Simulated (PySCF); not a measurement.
**Atomic calculation, with input and output: Yb⁺**

Yb⁺, configuration 1s2 2s2 2p6 3s2 3p6 3d10 4s2 4p6 4d10 4f13 5s2 5p6 6s2, multiplicity 2. Computed at this level: unrestricted PW91, cc-pVTZ-X2C, spin-free X2C-1e, Gaussian nucleus (PySCF).

## Key numbers

- outcome: converged
- total energy: −14060.6972 hartree
- ⟨S²⟩: 0.752
- ⟨L²⟩: 12.02
- SCF iterations: 10
- hardware: 1 CPU thread, shared host
- CPU time: 7 s (integrals apart)

## Notes

The driver held the occupations shell by shell, and empty f levels lie below the filled 6s. This is not the ground configuration of the species.

## Input
```python
from pyscf import gto, scf, dft, mp, cc
import basis_set_exchange as bse
mol = gto.M(atom="Yb 0 0 0", charge=1, spin=1, symmetry="D2h",
            basis=gto.basis.parse(bse.get_basis("cc-pVTZ-X2C", elements=["Yb"], fmt="nwchem")),
            nucmod="G")
mf = dft.UKS(mol, xc="PW91,PW91").sfx2c1e()
mf.irrep_nelec = {'Ag': (10, 10), 'B1g': (2, 2), 'B2g': (2, 2), 'B3g': (2, 2), 'Au': (1, 1), 'B1u': (6, 6), 'B2u': (6, 6), 'B3u': (6, 5)}
mf.kernel()
```

The script is an equivalent of what the driver set up; the driver started from orbitals of its own, so the log can be shorter than this script's would be, and it computed the properties (radii, ⟨L²⟩, response) afterwards. It held the occupations shell by shell, which the script's counts by irreducible representation don't always enforce.

## Output (extracts)
```
damping factor = 0
level_shift factor = 0
DIIS = <class 'pyscf.scf.diis.CDIIS'>
diis_start_cycle = 1
diis_space = 10
diis_damp = 0
SCF conv_tol = 1e-09
SCF conv_tol_grad = None
number electrons alpha = 35  beta = 34
XC functionals = PW91,PW91
    J. P. Perdew. In P. Ziesche and H. Eschrig, editors, Proceedings of the 75. WE-Heraeus-Seminar and 21st Annual International Symposium on Electronic Structure of Solids, 11. Berlin, 1991. Akademie Verlag.
    J. P. Perdew, J. A. Chevary, S. H. Vosko, K. A. Jackson, M. R. Pederson, D. J. Singh, and C. Fiolhais.,  Phys. Rev. B 46, 6671 (1992)
    J. P. Perdew, J. A. Chevary, S. H. Vosko, K. A. Jackson, M. R. Pederson, D. J. Singh, and C. Fiolhais.,  Phys. Rev. B 48, 4978 (1993)
    J. P. Perdew. In P. Ziesche and H. Eschrig, editors, Proceedings of the 75. WE-Heraeus-Seminar and 21st Annual International Symposium on Electronic Structure of Solids, 11. Berlin, 1991. Akademie Verlag.
    J. P. Perdew, J. A. Chevary, S. H. Vosko, K. A. Jackson, M. R. Pederson, D. J. Singh, and C. Fiolhais.,  Phys. Rev. B 46, 6671 (1992)
    J. P. Perdew, J. A. Chevary, S. H. Vosko, K. A. Jackson, M. R. Pederson, D. J. Singh, and C. Fiolhais.,  Phys. Rev. B 48, 4978 (1993)
cycle= 1 E= -14060.647008039  delta_E= -0.0132  |g|= 0.814  |ddm|= 0.41
cycle= 2 E= -14060.4389989015  delta_E= 0.208  |g|= 1.97  |ddm|= 0.421
cycle= 3 E= -14060.6963967465  delta_E= -0.257  |g|= 0.0918  |ddm|= 0.282
cycle= 4 E= -14060.6972051096  delta_E= -0.000808  |g|= 0.00869  |ddm|= 0.0241
cycle= 5 E= -14060.697214743  delta_E= -9.63e-06  |g|= 0.000832  |ddm|= 0.00577
cycle= 6 E= -14060.697215372  delta_E= -6.29e-07  |g|= 0.000202  |ddm|= 0.00289
cycle= 7 E= -14060.6972160142  delta_E= -6.42e-07  |g|= 0.00014  |ddm|= 0.00449
cycle= 8 E= -14060.6972166016  delta_E= -5.87e-07  |g|= 1.4e-05  |ddm|= 0.00949
cycle= 9 E= -14060.6972166036  delta_E= -1.99e-09  |g|= 2.4e-06  |ddm|= 0.00055
cycle= 10 E= -14060.6972166036  delta_E= -7.28e-12  |g|= 1.57e-07  |ddm|= 1.89e-05
converged SCF energy = -14060.6972166036  <S^2> = 0.75212921  2S+1 = 2.0021281
```

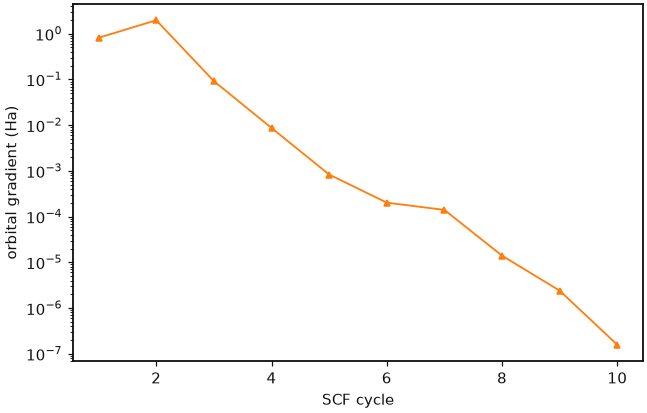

Figure 1. Convergence: orbital gradient against the SCF cycle. The residual comes down, with one marked jump up, by a factor of about 2, at step 2. It goes from 0.81 to 1.6×10⁻⁷ in 10 steps.

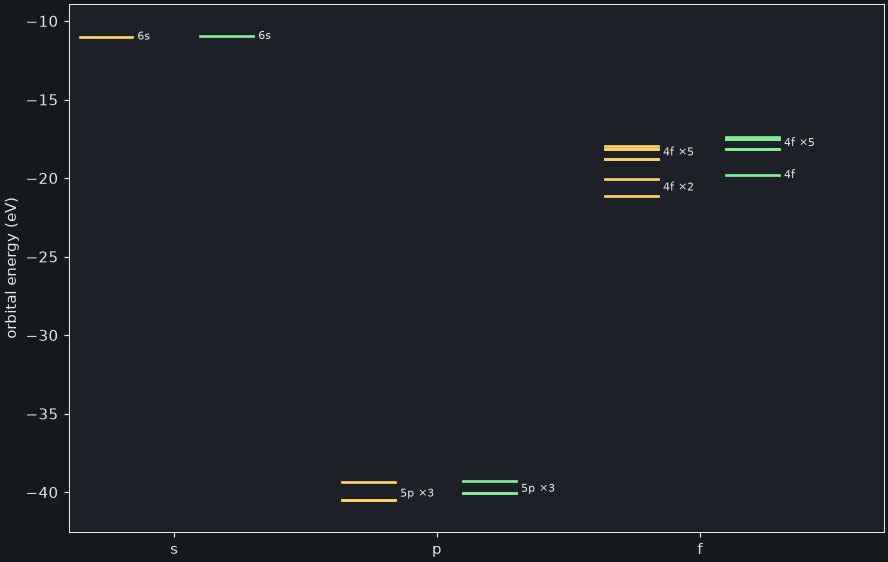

Figure 2. Orbital energies of the mean field, from the top down to −40.5 eV, by angular momentum, α spin at the left of each column and β at the right; ×n counts the orbitals under one label. Empty levels that the record names by l alone aren't drawn. The highest filled orbital is 6s β at −11.0 eV, the lowest empty one f β at −18.4 eV.
